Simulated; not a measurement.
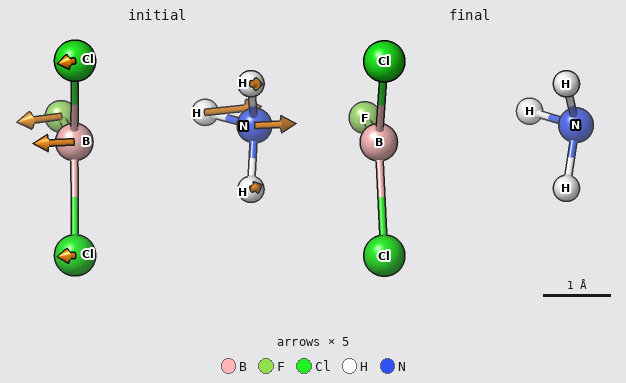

The structure of BNH₃Cl₂F before (left) and after (right) a relaxation, at one scale. The orange arrows give the displacements, 5 times their true length.

Style: ball-and-stick. Shown at a tilt.

The run was meant to prepare an end point of a later path (reaction) calculation, from a guessed geometry; whether the relaxed structure still is that end point isn't judged here.

The calculation used UKS B3LYP-D4/6-31G*.

The input:
```yaml
crystal:
  periodic: [false, false, false]
  atoms:
    - { symbol: B, position_ang: [-0.598472, -0.470791, -1.022956] }
    - { symbol: F, position_ang: [-0.144736, 0.665569, -1.618646] }
    - { symbol: Cl, position_ang: [0.354263, -1.936708, -1.1652] }
    - { symbol: Cl, position_ang: [-2.212235, -0.476897, -0.33544] }
    - { symbol: H, position_ang: [0.7633, 1.173558, 0.301927] }
    - { symbol: "N", position_ang: [0.776768, 0.68725, 1.194194] }
    - { symbol: H, position_ang: [-0.166695, 0.574181, 1.549029] }
    - { symbol: H, position_ang: [1.227806, -0.216062, 1.097191] }
magnetization:
  spin_polarized: true
basis:
  gaussian: { orbitals: "6-31G*" }
hamiltonian:
  xc: b3lyp
  dispersion: d4
relax:
  f_tol: 0.03
  max_steps: 50
```

Launched with:
```bash
dft run input.yaml --threads 2 --pin off --max-ram 3072MiB --backend cpu --events-out ev --progress --plain --runs-dir out
```

> Summarise the run.

The atom that moves furthest after the best rigid fit is H5 (0.19 Å). By element the largest moves are H 0.19 Å, F 0.15 Å, N 0.13 Å, B 0.13 Å, Cl 0.06 Å. Some distances before and after: B1–F2 1.361 → 1.318 Å. Bond angles that change, for instance: H5–N6–H7 110.4° → 108.3°. Over 8 accepted moves (10 points after the start) the energy falls by 5.88 kJ/mol. The largest force component goes from 1.2 to 0.0069 eV/Å. The line search rejected the trial steps at points 2, 3 of the run, counted from 0. The run took 22 s on 2 threads of Intel(R) Xeon(R) 6975P-C (Granite Rapids) (shared host), peak memory 0.28 GiB.
